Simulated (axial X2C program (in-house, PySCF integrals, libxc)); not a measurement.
BaLi: relativistic diatomic calculation

System: BaLi, single determinant with M_S = 1/2 and |Λ| = 0.
Method: HF, spin-free X2C-1e, Ba dyall-cv3z, Li dyall-cv3z (cores contracted) (axial X2C program (in-house, PySCF integrals, libxc)).

Output:
```
spin-free X2C-1e  HF
basis functions 186  fitting functions 907  grid points 5089
iter        total energy     max residual
   1      -8139.087105730     4.14e-01
   2      -8139.105338584     7.04e-03
   3      -8139.106604781     2.06e-02
   4      -8139.107637736     1.59e-02
   5      -8139.108364153     3.57e-03
   6      -8139.108776478     5.27e-03
   7      -8139.108981948     5.09e-03
   8      -8139.109047373     1.27e-03
   9      -8139.109084122     1.32e-03
  10      -8139.109113117     2.07e-03
  11      -8139.109139062     1.38e-03
  12      -8139.109156223     3.08e-04
  13      -8139.109162463     4.12e-04
  14      -8139.109163611     2.38e-04
  15      -8139.109163755     4.64e-05
  16      -8139.109163780     1.83e-05
  17      -8139.109163788     2.14e-05
  18      -8139.109163790     7.38e-06
  19      -8139.109163791     3.23e-06
  20      -8139.109163791     3.48e-06
  21      -8139.109163792     1.03e-06
converged
one-electron -11157.29923786  Coulomb 3192.85453703  exact exchange -198.74403269  xc functional 0.00000000  nuclear repulsion 24.07956973
correlated 11  virtual 269  natural virtual 89  E(MP2) -0.204270504  MP2 remainder -0.007587739
iter   CCSD correlation   residual
   1     -0.211137608   1.52e-01
   2     -0.220331003   8.40e-02
   3     -0.221840056   4.22e-02
   4     -0.222373320   2.23e-02
   5     -0.222836874   1.20e-02
   6     -0.223006261   6.96e-03
   7     -0.223065064   4.03e-03
   8     -0.223068294   2.01e-03
   9     -0.223074707   1.17e-03
  10     -0.223083369   5.66e-04
  11     -0.223083854   3.30e-04
  12     -0.223083066   1.63e-04
  13     -0.223083819   7.88e-05
  14     -0.223084944   4.00e-05
  15     -0.223085821   2.25e-05
  16     -0.223086295   1.44e-05
  17     -0.223086492   8.79e-06
  18     -0.223086552   4.78e-06
  19     -0.223086586   3.02e-06
  20     -0.223086609   1.65e-06
  21     -0.223086611   9.37e-07
(T) -0.008320056852284161  T1 0.0840  D1 0.2079  max T2 0.091
```

The points of the curve:

```tsv
R (Å)	E (hartree)	dipole (D; origin at the first atom, positive when the second is positive)	highest filled (eV)	lowest empty (eV)
3.470	−8139.106175	−2.65	−4.10	0.06
3.581	−8139.107974	−2.83	−4.12	0.06
3.692	−8139.109164	−3.01	−4.15	0.06
3.821	−8139.109946	−3.19	−4.19	0.06
3.950	−8139.110233	−3.34	−4.23	0.06
```

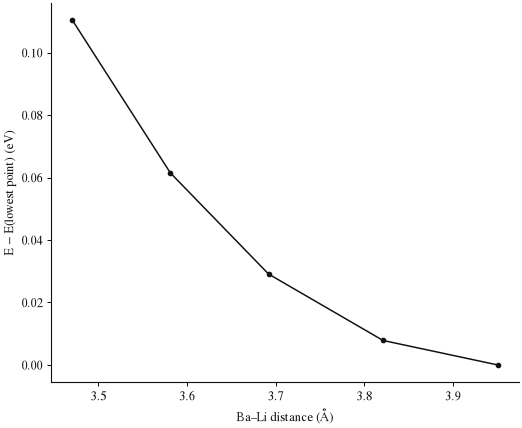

Figure 1. Energy at 5 bond lengths, for one set of occupations held fixed; the line joins the points. The lowest point is at 3.95 Å, the end of the range, so no minimum is bracketed. The lowest point lies 0.16 eV below Ba + Li.

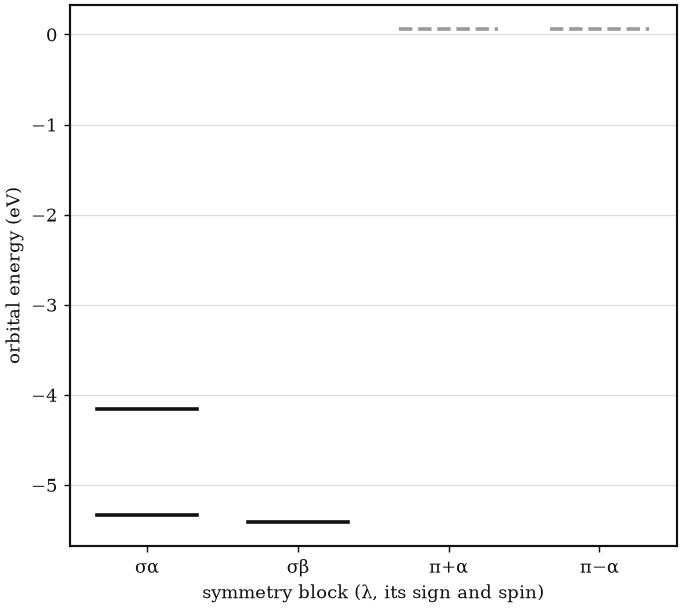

Figure 2. Orbital energies near the frontier at 3.69 Å, filled (solid) and empty (dashed); a label such as π−α means λ = −1 and α spin. The highest filled orbital (σα; 39 % Li s, 37 % Ba p) lies at −4.15 eV, the lowest empty one (π+α; 86 % Ba p, 12 % Li p) at 0.06 eV.

Input file:
```
{"zs": [56, 3], "q": 0, "bas": ["dyall-cv3z", "dyall-cv3z"], "levels": ["PBE0", "HF", "PBE50"], "cc": true, "r0": 3.29, "thr": -2.0, "nmax": 90, "npts": 10, "nst": 2, "ntry": 6}
```

The line is the task of a batch: nuclear charges, charge, bases, the levels to run, a first guess of the distance and further settings. This report covers HF without spin-orbit coupling. The log is that of the reference distance 3.692 Å.

Launched within a batch (the task file carries these settings):
```bash
python <driver script> task.json out
```

Summary:

- outcome: converged
- largest ⟨S²⟩ along the curve: 1.02
- hardware: 1 thread of Intel Xeon @ 2.50GHz (Skylake/Cascade Lake), 16 GiB of memory available, shared host
- wall time: 3 s
- peak memory: 0.72 GiB

Notes:

Hartree–Fock lacks correlation, so it usually binds too weakly. ⟨S²⟩ reaches 1.02 where a pure state of this multiplicity has 0.75, so the determinant is spin-contaminated. Limits: 5 of the 10 points asked for were kept.
